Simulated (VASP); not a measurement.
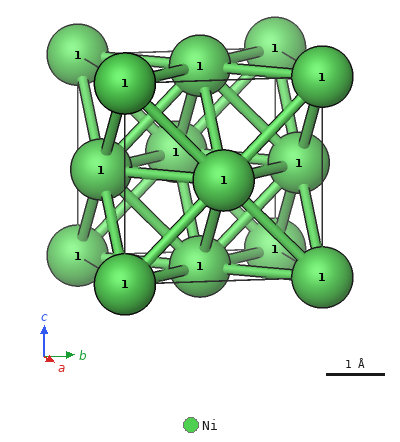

The input geometry (ball-and-stick view of the cell 4 times as large as that of the calculation, set on its symmetry axes, seen slightly off an axis; atoms are numbered from 1 in the order of the input).

Potential calculation of Ni

- system: Ni (1 atom in the cell)
- method: Kohn-Sham DFT of a periodic cell, PBE, VASP PAW PBE potentials, recommended, spin-polarised (VASP 6.6.1)

The structure was built on a prototype by a generator; it need not be a known phase.

### INCAR
```
SYSTEM = Ni
PREC     = Accurate       ! precision mode
ENCUT    = 700            ! plane-wave cutoff, eV
EDIFF    = 1E-7           ! SCF threshold, eV
ISMEAR   = 1              ! smearing method
SIGMA    = 0.1            ! smearing width, eV
LREAL    = .FALSE.        ! projectors in reciprocal space
LASPH    = .TRUE.         ! aspherical terms in the spheres
NELM     = 100            ! most SCF steps
ALGO     = Normal         ! electronic algorithm
ISIF     = 2              ! what is computed and relaxed
LWAVE    = .FALSE.        ! write WAVECAR
LCHARG   = .TRUE.         ! write CHGCAR
ISPIN    = 2              ! spin polarisation
MAGMOM   = 0.7            ! initial moments
LORBIT   = 11             ! projections on sites
LMAXMIX  = 4              ! l up to which the mixer works
GGA      = PE             ! functional
LVHAR    = .TRUE.
```

### KPOINTS
```
regular mesh
0
G
  20 20 20
  0 0 0
```

### POSCAR
```
Ni                                      
1.0
    0.0000000000      1.7588976433      1.7588976433
    1.7588976433     -0.0000000000      1.7588976433
    1.7588976433      1.7588976433     -0.0000000000
  Ni            
     1
Direct
     0.0000000000000000    0.0000000000000000    0.0000000000000000
```

Run on 1 thread of Intel Xeon (Sapphire Rapids), 64 GiB of memory available, shared host.

Run as:
```bash
cat potpaw_PBE.64/Ni/POTCAR > POTCAR
mpirun -np 1 vasp_std > vasp.out
```

### OSZICAR
```
N       E                     dE             d eps       ncg     rms          rms(c)
DAV:   1     0.286161274599E+02    0.28616E+02   -0.58772E+03  9264   0.180E+03
DAV:   2    -0.596427988150E+01   -0.34580E+02   -0.33456E+02  9297   0.187E+02
DAV:   3    -0.649410888777E+01   -0.52983E+00   -0.52679E+00 10660   0.304E+01
DAV:   4    -0.649919335649E+01   -0.50845E-02   -0.50839E-02 10700   0.262E+00
DAV:   5    -0.649932582044E+01   -0.13246E-03   -0.13246E-03 10501   0.364E-01    0.990E+00
DAV:   6    -0.581512581539E+01    0.68420E+00   -0.16960E+01  9671   0.677E+01    0.596E+00
DAV:   7    -0.548885390046E+01    0.32627E+00   -0.28489E+00  9724   0.261E+01    0.194E+00
DAV:   8    -0.547326900606E+01    0.15585E-01   -0.22051E-02 13279   0.178E+00    0.952E-01
DAV:   9    -0.547083151234E+01    0.24375E-02   -0.20088E-03 13550   0.469E-01    0.253E-01
DAV:  10    -0.547038059442E+01    0.45092E-03   -0.48060E-04 12429   0.186E-01    0.302E-02
DAV:  11    -0.547037022740E+01    0.10367E-04   -0.46902E-05 11843   0.824E-02    0.331E-02
DAV:  12    -0.547037126413E+01   -0.10367E-05   -0.15147E-06 11525   0.142E-02    0.918E-03
DAV:  13    -0.547037128416E+01   -0.20027E-07   -0.42250E-07 10007   0.916E-03
   1 F= -.54703713E+01 E0= -.54703062E+01  d E =-.195343E-03  mag=     0.6300
```

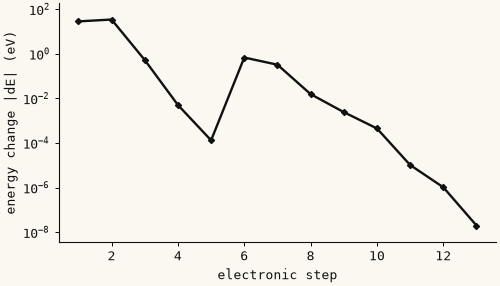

Convergence of the self-consistent field: energy change |dE| against the electronic step. It takes 13 electronic steps. The density is held fixed in the first few steps, and dE rises again when its update begins.

### Parts of OUTCAR
```
SYSTEM = Ni
   PREC = Accurate
   ENCUT = 700
   EDIFF = 1E-7
   ISMEAR = 1
   LREAL = .FALSE.
   LASPH = .TRUE.
   NELM = 100
   ISIF = 2
   ISPIN = 2
   LORBIT = 11
   GGA = PE

 ion  position               nearest neighbor table
   1  0.000  0.000  0.000-

  LATTYP: Found a face centered cubic cell.
 ALAT       =     3.5177952866

  Lattice vectors:

 A1 = (   0.0000000000,   1.7588976433,   1.7588976433)
 A2 = (   1.7588976433,   0.0000000000,   1.7588976433)
 A3 = (   1.7588976433,   1.7588976433,   0.0000000000)

Analysis of symmetry for initial positions (statically):
=====================================================================
 Subroutine PRICEL returns:
 Original cell was already a primitive cell.

 Routine SETGRP: Setting up the symmetry group for a
 face centered cubic supercell.

 Subroutine GETGRP returns: Found 48 space group operations
 (whereof 48 operations were pure point group operations)
 out of a pool of 48 trial point group operations.

The static configuration has the point symmetry O_h .

Analysis of symmetry for dynamics (positions and initial velocities):
=====================================================================
 Subroutine PRICEL returns:
 Original cell was already a primitive cell.

 Routine SETGRP: Setting up the symmetry group for a
 face centered cubic supercell.

 Subroutine GETGRP returns: Found 48 space group operations
 (whereof 48 operations were pure point group operations)
 out of a pool of 48 trial point group operations.

The dynamic configuration has the point symmetry O_h .

Analysis of structural, dynamic, and magnetic symmetry:
=====================================================================
 Subroutine PRICEL returns:
 Original cell was already a primitive cell.

 Routine SETGRP: Setting up the symmetry group for a
 face centered cubic supercell.

 Subroutine GETGRP returns: Found 48 space group operations
 (whereof 48 operations were pure point group operations)
 out of a pool of 48 trial point group operations.

The overall configuration has the point symmetry O_h .

 Subroutine INISYM returns: Found 48 space group operations
 (whereof 48 operations are pure point group operations),
 and found     1 'primitive' translations

----------------------------------------------------------------------------------------

                                     Primitive cell

  volume of cell :      10.8831

  direct lattice vectors                    reciprocal lattice vectors
     0.000000000  1.758897643  1.758897643    -0.284268958  0.284268958  0.284268958
     1.758897643  0.000000000  1.758897643     0.284268958 -0.284268958  0.284268958
     1.758897643  1.758897643  0.000000000     0.284268958  0.284268958 -0.284268958

  length of vectors
     2.487456902  2.487456902  2.487456902     0.492368278  0.492368278  0.492368278

  position of ions in fractional coordinates (direct lattice)
     0.000000000  0.000000000  0.000000000

  ion indices of the primitive-cell ions
   primitive index   ion index
                 1           1

----------------------------------------------------------------------------------------

 KPOINTS: regular mesh

Automatic generation of k-mesh.
 Grid dimensions read from file:
 generate k-points for:   20   20   20

 Generating k-lattice:

  Cartesian coordinates                     Fractional coordinates (reciprocal lattice)
    -0.014213448  0.014213448  0.014213448     0.050000000  0.000000000  0.000000000
     0.014213448 -0.014213448  0.014213448     0.000000000  0.050000000  0.000000000
     0.014213448  0.014213448 -0.014213448     0.000000000  0.000000000  0.050000000

  Length of vectors
     0.024618414  0.024618414  0.024618414

  Shift w.r.t. Gamma in fractional coordinates (k-lattice)
     0.000000000  0.000000000  0.000000000

 Subroutine IBZKPT returns following result:
 ===========================================

 Found    256 irreducible k-points:

 Following reciprocal coordinates:
            Coordinates               Weight
  0.000000  0.000000  0.000000      1.000000
  0.050000  0.000000  0.000000      8.000000
  0.100000  0.000000  0.000000      8.000000
  0.150000  0.000000  0.000000      8.000000
  0.200000  0.000000  0.000000      8.000000
  0.250000  0.000000  0.000000      8.000000
  0.300000  0.000000  0.000000      8.000000
  0.350000  0.000000  0.000000      8.000000
  0.400000  0.000000  0.000000      8.000000
  0.450000  0.000000  0.000000      8.000000
  0.500000  0.000000  0.000000      4.000000
  0.050000  0.050000  0.000000      6.000000
  0.100000  0.050000  0.000000     24.000000
  0.150000  0.050000  0.000000     24.000000
  0.200000  0.050000  0.000000     24.000000
  0.250000  0.050000  0.000000     24.000000
  0.300000  0.050000  0.000000     24.000000
  0.350000  0.050000  0.000000     24.000000
  0.400000  0.050000  0.000000     24.000000
  0.450000  0.050000  0.000000     24.000000
  0.500000  0.050000  0.000000     24.000000
 -0.450000  0.050000  0.000000     24.000000
 -0.400000  0.050000  0.000000     24.000000
 -0.350000  0.050000  0.000000     24.000000
 [... further k-points ...]
   k-points           NKPTS =    256   k-points in BZ     NKDIM =    256   number of bands    NBANDS=      9
   number of dos      NEDOS =    301   number of ions     NIONS =      1
   total plane-waves  NPLWV =  13824
   dimension x,y,z NGX =    24 NGY =   24 NGZ =   24
   dimension x,y,z NGXF=    48 NGYF=   48 NGZF=   48
   ions per type =               1
   NGX,Y,Z   is equivalent  to a cutoff of  16.04, 16.04, 16.04 a.u.
   NGXF,Y,Z  is equivalent  to a cutoff of  32.08, 32.08, 32.08 a.u.
 SYSTEM =  Ni
   PREC   = accura    normal or accurate (medium, high low for compatibility)
   ISTART =      0    job   : 0-new  1-cont  2-samecut
   ICHARG =      2    charge: 1-file 2-atom 10-const
   ISPIN  =      2    spin polarized calculation?
   LNONCOLLINEAR =      F non collinear calculations
   LSORBIT =      F    spin-orbit coupling
   LASPH  =      T    aspherical Exc in radial PAW
   ENCUT  =  700.0 eV  51.45 Ry    7.17 a.u.   5.37  5.37  5.37*2*pi/ulx,y,z
   NELM   =    100;   NELMIN=  2; NELMDL= -5     # of ELM steps
   EDIFF  = 0.1E-06   stopping-criterion for ELM
   LREAL  =      F    real-space projection
   EDIFFG = 0.1E-05   stopping-criterion for IOM
   NSW    =      0    number of steps for IOM
   IBRION =     -1    ionic relax: 0-MD 1-quasi-New 2-CG
   NFREE  =      0    steps in history (QN), initial steepest desc. (CG)
   ISIF   =      2    stress and relaxation
   ISYM   =      2    0-nonsym 1-usesym 2-fastsym
   POTIM  = 0.5000    time-step for ionic-motion
   TEBEG  =    0.0;   TEEND  =   0.0 temperature during run
   PSTRESS=    0.0 pullay stress
   NELECT =      10.0000    total number of electrons
   NUPDOWN=      -1.0000    fix difference up-down
   EMIN   =  10.00;   EMAX   =-10.00  energy-range for DOS
   EFERMI =   0.00;   METHOD = LEGACY
   ISMEAR =     1;   SIGMA  =   0.10  broadening in eV -4-tet -1-fermi 0-gaus
   EFERMI_NEDOS =   21; number of points for ismear=-14 and -15
   IALGO  =     38    algorithm
   IMIX   =      4    mixing-type and parameters
     AMIX     =   0.40;   BMIX     =  1.00
     AMIX_MAG =   1.60;   BMIX_MAG =  1.00
  volume/ion in A,a.u.               =      10.88        73.44
  Fermi-wavevector in a.u.,A,eV,Ry     =   1.591565  3.007621 34.464616  2.533078
  Thomas-Fermi vector in A             =   2.690085
   LORBIT       =     11    0 simple, 1 ext, 2 COOP (PROOUT), +10 PAW based schemes
   GGA     = PE    functional components
   LHFCALC =     F    Hartree Fock is set to
   AEXX    =    0.0000 exact exchange contribution
   IVDW    =     0    specifies the selected vdW correction
   LEPSILON=     F    determine dielectric tensor
   LRPA    =     F    only Hartree local field effects (RPA)
 spin polarized calculation
 Methfessel and Paxton  Order N= 1 SIGMA  =   0.10
  energy-cutoff  :      700.00
  volume of cell :       10.88
 maximum number of plane-waves:       471
 NGX is ok and might be reduce to    24
   NGX = 11   NGY = 11   NGZ = 11

 number of electron      10.0000001 magnetization       0.6297772

 Free energy of the ion-electron system (eV)
  ---------------------------------------------------
  ext. energy  EPLUGINS =         0.00000000
  ---------------------------------------------------
  free energy    TOTEN  =        -5.47037128 eV

  energy without entropy =       -5.47017594  energy(sigma->0) =       -5.47030617

 E-fermi :   9.3792     XC(G=0): -13.2537     alpha+bet :-16.4580

 val. band max:        9.3764003245   @ k =   0.3500   0.2000   0.0500
 cond. band min:       9.3809220610   @ k =   0.4000   0.2500   0.0000
 fundamental gap:      0.0045217365
 Fermi energy:         9.3791735549

 spin component 1

 k-point     1 :       0.0000    0.0000    0.0000
  band No.  band energies     occupation
      1       0.3648      1.00000
      2       6.9297      1.00000
      3       6.9297      1.00000
      4       6.9297      1.00000
      5       8.1124      1.00000
      6       8.1124      1.00000
      7      33.0949      0.00000
      8      36.9529      0.00000
      9      36.9529      0.00000

 k-point     2 :       0.0500    0.0000    0.0000
  band No.  band energies     occupation
      1       0.4628      1.00000
      2       6.9044      1.00000
      3       6.9518      1.00000
      4       6.9518      1.00000
      5       8.1029      1.00000
      6       8.1029      1.00000
      7      32.8002      0.00000
      8      35.5867      0.00000
      9      36.7058      0.00000

 k-point     3 :       0.1000    0.0000    0.0000
  band No.  band energies     occupation
      1       0.7533      1.00000
      2       6.8344      1.00000
      3       7.0115      1.00000
      4       7.0115      1.00000
      5       8.0805      1.00000
      6       8.0805      1.00000
      7      31.3334      0.00000
      8      34.3659      0.00000
      9      36.1912      0.00000

 k-point     4 :       0.1500    0.0000    0.0000
  band No.  band energies     occupation
      1       1.2250      1.00000
      2       6.7379      1.00000
      3       7.0882      1.00000
      4       7.0882      1.00000
      5       8.0650      1.00000
      6       8.0650      1.00000
      7      28.9075      0.00000
      8      33.9496      0.00000
      9      35.6534      0.00000

 k-point     5 :       0.2000    0.0000    0.0000
  band No.  band energies     occupation
      1       1.8543      1.00000
      2       6.6465      1.00000
      3       7.1478      1.00000
      4       7.1478      1.00000
      5       8.0881      1.00000
      6       8.0881      1.00000
      7      26.3228      0.00000
      8      33.6109      0.00000
      9      35.1783      0.00000

 [... the levels of 18 k-points are left out ...]

 k-point    24 :      -0.3500    0.0500    0.0000
  band No.  band energies     occupation
      1       4.1896      1.00000
      2       7.0197      1.00000
      3       7.0747      1.00000
      4       7.1962      1.00000
      5       8.4395      1.00000
      6       8.7895      1.00000
      7      18.5090      0.00000
      8      31.0543      0.00000
      9      33.4200      0.00000

 [... further k-points ...]

 spin component 2

 k-point     1 :       0.0000    0.0000    0.0000
  band No.  band energies     occupation
      1       0.3281      1.00000
      2       7.6928      1.00000
      3       7.6928      1.00000
      4       7.6928      1.00000
      5       8.6962      1.00000
      6       8.6962      1.00000
      7      32.9291      0.00000
      8      36.9314      0.00000
      9      36.9314      0.00000

 k-point     2 :       0.0500    0.0000    0.0000
  band No.  band energies     occupation
      1       0.4262      1.00000
      2       7.6640      1.00000
      3       7.7158      1.00000
      4       7.7158      1.00000
      5       8.6861      1.00000
      6       8.6861      1.00000
      7      32.6671      0.00000
      8      35.5765      0.00000
      9      36.7045      0.00000

 k-point     3 :       0.1000    0.0000    0.0000
  band No.  band energies     occupation
      1       0.7173      1.00000
      2       7.5836      1.00000
      3       7.7765      1.00000
      4       7.7765      1.00000
      5       8.6637      1.00000
      6       8.6637      1.00000
      7      31.3209      0.00000
      8      34.2774      0.00000
      9      36.2217      0.00000

 k-point     4 :       0.1500    0.0000    0.0000
  band No.  band energies     occupation
      1       1.1912      1.00000
      2       7.4691      1.00000
      3       7.8479      1.00000
      4       7.8479      1.00000
      5       8.6555      1.00000
      6       8.6555      1.00000
      7      28.9683      0.00000
      8      33.8285      0.00000
      9      35.7093      0.00000

 k-point     5 :       0.2000    0.0000    0.0000
  band No.  band energies     occupation
      1       1.8276      1.00000
      2       7.3494      1.00000
      3       7.8853      1.00000
      4       7.8853      1.00000
      5       8.7041      1.00000
      6       8.7041      1.00000
      7      26.4258      0.00000
      8      33.4858      0.00000
      9      35.2526      0.00000

 [... the levels of 18 k-points are left out ...]

 k-point    24 :      -0.3500    0.0500    0.0000
  band No.  band energies     occupation
      1       4.4060      1.00000
      2       7.5597      1.00000
      3       7.6687      1.00000
      4       7.7094      1.00000
      5       9.1738      1.00669
      6       9.4867     -0.03129
      7      18.7543      0.00000
      8      31.0204      0.00000
      9      33.4183      0.00000

 [... further k-points ...]

------------------------ aborting loop because EDIFF is reached ----------------------------------------

  FORCE on cell =-STRESS in cart. coord.  units (eV):
  Direction    XX          YY          ZZ          XY          YZ          ZX
  --------------------------------------------------------------------------------------
  -------------------------------------------------------------------------------------
  Total       -0.0038860     -0.0038860     -0.0038860      0.0000000      0.0000000      0.0000000
  in kB       -0.5720917     -0.5720917     -0.5720917      0.0000000      0.0000000      0.0000000
  external PRESSURE =      -0.5720917 kB  Pullay stress =       0.0000000 kB

 VOLUME and BASIS-vectors are now :
 -----------------------------------------------------------------------------
  energy-cutoff  :      700.00
  volume of cell :       10.88
      direct lattice vectors                 reciprocal lattice vectors
     0.000000000  1.758897643  1.758897643    -0.284268958  0.284268958  0.284268958
     1.758897643  0.000000000  1.758897643     0.284268958 -0.284268958  0.284268958
     1.758897643  1.758897643  0.000000000     0.284268958  0.284268958 -0.284268958

 POSITION                                       TOTAL-FORCE (eV/Angst)
 -----------------------------------------------------------------------------------
      0.00000      0.00000      0.00000        -0.000000      0.000000      0.000000
 -----------------------------------------------------------------------------------
    total drift:                               -0.000000      0.000000      0.000000

  FREE ENERGIE OF THE ION-ELECTRON SYSTEM (eV)
  ---------------------------------------------------
  free  energy   TOTEN  =        -5.4703712842 eV

  energy  without entropy=       -5.4701759410  energy(sigma->0) =       -5.47030617

 total charge

# of ion       s       p       d       tot
------------------------------------------
    1        0.498   0.498   8.314   9.309

 magnetization (x)

# of ion       s       p       d       tot
------------------------------------------
    1       -0.007  -0.025   0.674   0.642
```

### CONTCAR
```
Ni
   1.00000000000000
     0.0000000000000000    1.7588976433000001    1.7588976433000001
     1.7588976433000001    0.0000000000000000    1.7588976433000001
     1.7588976433000001    1.7588976433000001    0.0000000000000000
  Ni
     1
Direct
     0.0000000000000000    0.0000000000000000    0.0000000000000000

  0.00000000E+00  0.00000000E+00  0.00000000E+00
```

### Summary

```tsv
quantity	value
outcome	converged
space group (tolerance 0.01 Å)	Fm-3m (225)
electrons treated	10
free energy	−5.4704 eV
Fermi energy of the self-consistent step	9.379 eV
gap on the k-point mesh	none (metallic)
net moment of the cell	0.63 μB
pressure	−0.06 GPa
largest force (length of the vector)	under 0.001 eV/Å
wall time	36 s
peak memory	0.19 GiB
```
